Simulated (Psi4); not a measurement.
H₂ (charge +1): geometry relaxation (part 4 of 4)

The same run, continued: H₂ (Hydrogen cation), charge +1, multiplicity 2; tau-HCTHh/def2-QZVPP, UKS (Psi4 1.11). The geometry comes from this level: GFN2-xTB.

**Trajectory as extended XYZ (Å, eV, eV/Å), 5 frames, from step=0 to step=4**
```
2
Properties=species:S:1:pos:R:3:forces:R:3 step=0 energy=-16.80780
H     0.0000    0.0000    0.0000    0.0000   0.0000  -0.7777
H     0.0000    0.0000    1.0269    0.0000   0.0000   0.7777
2
Properties=species:S:1:pos:R:3:forces:R:3 step=1 energy=-16.83294
H     0.0000    0.0000   -0.0239    0.0000   0.0000  -0.2946
H     0.0000    0.0000    1.0508    0.0000   0.0000   0.2946
2
Properties=species:S:1:pos:R:3:forces:R:3 step=2 energy=-16.83788
H     0.0000    0.0000   -0.0384    0.0000   0.0000  -0.0518
H     0.0000    0.0000    1.0653    0.0000   0.0000   0.0518
2
Properties=species:S:1:pos:R:3:forces:R:3 step=3 energy=-16.83805
H     0.0000    0.0000   -0.0411    0.0000   0.0000  -0.0098
H     0.0000    0.0000    1.0680    0.0000   0.0000   0.0098
2
Properties=species:S:1:pos:R:3:forces:R:3 step=4 energy=-16.83806
H     0.0000    0.0000   -0.0416    0.0000   0.0000  -0.0019
H     0.0000    0.0000    1.0685    0.0000   0.0000   0.0019
```

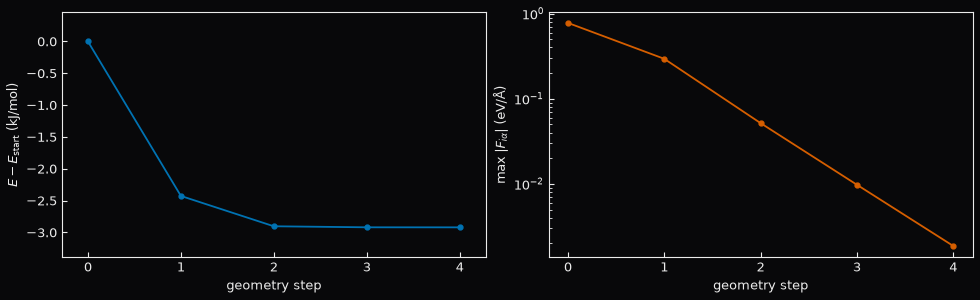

**Figure 1.** Progress of the relaxation, step by step (steps are counted from 0).

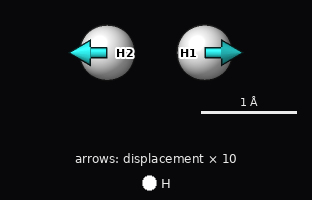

**Figure 2.** The starting structure with the displacements as teal arrows, magnified 10 times (ball-and-stick view, seen at a tilt). The two geometries are laid on each other by the best rigid fit. The energy falls by 2.92 kJ/mol in 4 geometry steps. Largest force component: 0.78 eV/Å at the start, 0.0019 eV/Å at the end. The largest moves after the best rigid fit, 0.042 Å, are those of H1 and H2. (Atoms are counted from 1 in the order of the input.)

The run was set up as follows.

**The input (calc.inp)**
```
memory 1.6 GB

molecule {
  1 2
  H      0.000000     0.000000     0.000000
  H      0.000000     0.000000     1.026910
  no_reorient
  no_com
}

set {
  reference     uks
  scf_type      df
  geom_maxiter  50
  g_convergence cfour
  guess         gwh
  maxiter       100
}

opt("t-hcthh/def2-QZVPP")
print_variables()
```

Launch command:
```bash
psi4 calc.inp calc.out -n 1
```

**Results in brief**

- outcome: converged
- total energy: −0.618787 hartree
- basis functions: 60
- ⟨S²⟩: 0.750
- hardware: 1 thread of Intel Xeon (Sapphire Rapids), 16 GiB of memory available, shared host
- wall time: 9.9 s
- peak memory: 0.42 GiB

Settings noted for this run: guess set to gwh.
